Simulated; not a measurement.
**SrO2: what a guessed cell relaxes into**

The task: take a trial cell of SrO2 to zero force and stress.

Method: DFT PBE, scalar-relativistic, plane waves, PAW.

2 further runs of the same task are left out: 1 that didn't finish, 1 set aside as unsound or not needed.

### 1 The system as given

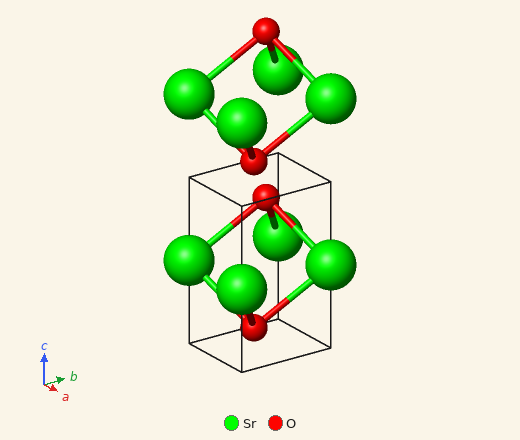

Start, viewed slightly off an axis; strontium green, oxygen red. 1×1×2 cells are drawn. Atoms on the faces are drawn again on the opposite ones.

As a file:

```xyz
3
Lattice="4.0859 0.0000 0.0000 -2.0429 3.5385 0.0000 0.0000 0.0000 4.8509" Properties=species:S:1:pos:R:3 pbc="T T T"
Sr    0.0000    0.0000    2.4254
O     0.0000    2.3590    4.0666
O     2.0429    1.1795    0.7842
```

The cell is invented: random cell by space group and Wyckoff sites (P-3m1, No. 164). The dimensions are guesses.

### 2 A first look at the guess

Input file input.yaml:

```yaml
crystal:
  lattice:
    - [4.08587646, 0.0, 0.0]
    - [-2.04293823, 3.53847281, 0.0]
    - [0.0, 0.0, 4.85088733]
  atoms:
    - { symbol: Sr, position: [0.0, 0.0, 0.5] }
    - { symbol: O, position: [0.33333333, 0.66666667, 0.83832983] }
    - { symbol: O, position: [0.66666667, 0.33333333, 0.16167017] }
basis:
  ecutwfc: 420
kpoints:
  mp_grid: { grid: [6, 6, 4] }
hamiltonian:
  xc: pbe
scf:
  occupations: { method: gaussian, width: 0.1 }
  lower_state_search: "off"
output:
  forces: true
  stress: true
  eigenvalues: true
```

Command:

```sh
$ dft run input.yaml --threads 1 --pin off --max-ram 2048MiB --backend cpu --events-out ev --progress --plain --runs-dir out
```

Log (excerpt; [...] marks lines left out):

```text
Warning: RAYON_NUM_THREADS=1 ignored (pool sized by the plan → 1); use --threads N
[...]
Pseudopotentials: kind: paw
Pseudopotential: Sr, paw, valence charge 10, recommended cutoff 420 eV (normal), Sr.paw
Pseudopotential: O, paw, valence charge 6, recommended cutoff 420 eV (normal), O.paw
Functional definition: PBE
[...]
Crystal: 3 atoms, lattice volume = 70.133 Å³
Basis set: ecut = 420 eV, 1349 PW (Γ), exchange–correlation on 60×60×72 points (8 copies of the dense FFT grid, shifted against one another)
Bands: 15, of which v1, the nominal top of the filled ones, is band 11 counted from 1 (10 counted from 0)
Symmetry: 12 space group operations
Space group: P-3m1 (ITA 164), of the structure as read, at distance tolerance 4.1e-5 Å
[...]
SCF converged after 8 iterations
Free energy (F): -4675.513291 eV
[...]
E sigma→0 (E₀):  -4675.472659 eV
Entropy (-TS):   -0.081263 eV (-27.088 meV/atom)
Fermi energy:    2.207930 eV
[...]
--- Forces (eV/Å), atoms counted from 1 ---
  atom   1  Sr    -0.00000000    -0.00000000     0.00000000
  atom   2  O     -0.00000000     0.00000000    -1.11816948
  atom   3  O      0.00000000    -0.00000000     1.11816948
[...]
--- Stress (GPa, compression-positive) ---
       -7.003222       0.000000      -0.000000
        0.000000      -7.003222       0.000000
       -0.000000       0.000000     -18.786644
  P = ⅓ Tr σ = -10.9310 GPa (-109.310 kbar)
--- Band table (eV; the first three rows and the last of 24) ---
  k-point 0: bands = ["-31.6536", "-13.7872", "-13.5225", "-13.5225", "-13.2552", "-12.3472", "0.9209", "1.2920", "1.2920", "2.1416", "2.2183", "2.2183", "5.7248", "7.9510", "8.5372"]
[...]
```

It took 3.6 s on 1 thread of Intel Xeon Platinum 8488C (Sapphire Rapids), shared host; peak memory 0.36 GiB.

From the probe: pressure -10.9 GPa, largest force 1.12 eV/Å, gap on this mesh none (metal). A cheap, loose relaxation comes first.

### 3 Spin check on a coarse mesh

Changes to input.yaml since step 2:

```diff
@@ -7,4 +7,4 @@
     - { symbol: Sr, position: [0.0, 0.0, 0.5] }
-    - { symbol: O, position: [0.33333333, 0.66666667, 0.83832983] }
-    - { symbol: O, position: [0.66666667, 0.33333333, 0.16167017] }
+    - { symbol: O, position: [0.33333333, 0.66666667, 0.83832983], spin: 1.0 }
+    - { symbol: O, position: [0.66666667, 0.33333333, 0.16167017], spin: 1.0 }
 basis:
@@ -22 +22,4 @@
   eigenvalues: true
+  populations: true
+magnetization:
+  spin_polarized: true
```

Command:

```sh
$ dft run input.yaml --threads 1 --pin off --max-ram 2048MiB --backend cpu --events-out ev --progress --plain --runs-dir out
```

Log (excerpt; [...] marks lines left out):

```text
[...]
SCF converged after 13 iterations
Magnetization: 2.0000 μB (12.0000 up, 10.0000 down)
Absolute magnetization: 2.1250 μB (∫|ρ↑−ρ↓|, with the PAW one-centre terms)
Spin contamination: 0.0227 ħ² per cell (⟨S²⟩ above its minimum at these occupations)
Per-site moments (μB) at R_I (Å): [(-0.004874810625981981, 1.1854142301980364), (1.0091612486482944, 1.1685440417672774), (1.0091612486482946, 1.1685440417672774)]
[...]
  P = ⅓ Tr σ = -10.6393 GPa (-106.393 kbar)
--- Band table (eV; the first three rows and the last of 48) ---
  k-point 0 ↑: bands = ["-31.6640", "-14.0159", "-13.9549", "-13.5273", "-13.5273", "-12.8683", "0.4931", "0.6108", "0.6108", "1.4543", "1.4543", "1.6020", "5.6267", "7.8630", "8.5053", "8.5053"]
[...]
--- Löwdin populations: 3 sites ---
  site symbol       q [e]    m [muB]
     0     Sr      8.3316    -0.0424
     1      O      6.7117     1.0438
     2      O      6.7117     1.0438
  spilling = 0.011134 (of n_electrons = 22.000000)
```

Wall time 3.5 s (1 thread of Intel Xeon Platinum 8488C (Sapphire Rapids), shared host); peak memory 0.39 GiB.

Per atom:

| atom | moment in the atom's sphere (μB) | Löwdin electrons |
| --- | --- | --- |
| Sr1 | 0.00 | 8.33 |
| O2 | 1.01 | 6.71 |
| O3 | 1.01 | 6.71 |

The Löwdin counts miss 0.24 of the 22 electrons, which the atomic orbitals do not span, so they are no charges.

The same cell is solved with trial moments on O. The largest site moment that stays is 1.01 μB and the cell's total 2.00 μB. The workflow keeps spin only above 0.25 μB on a site, so spin is kept from here on.

(Part 1 of 3 ends here.)
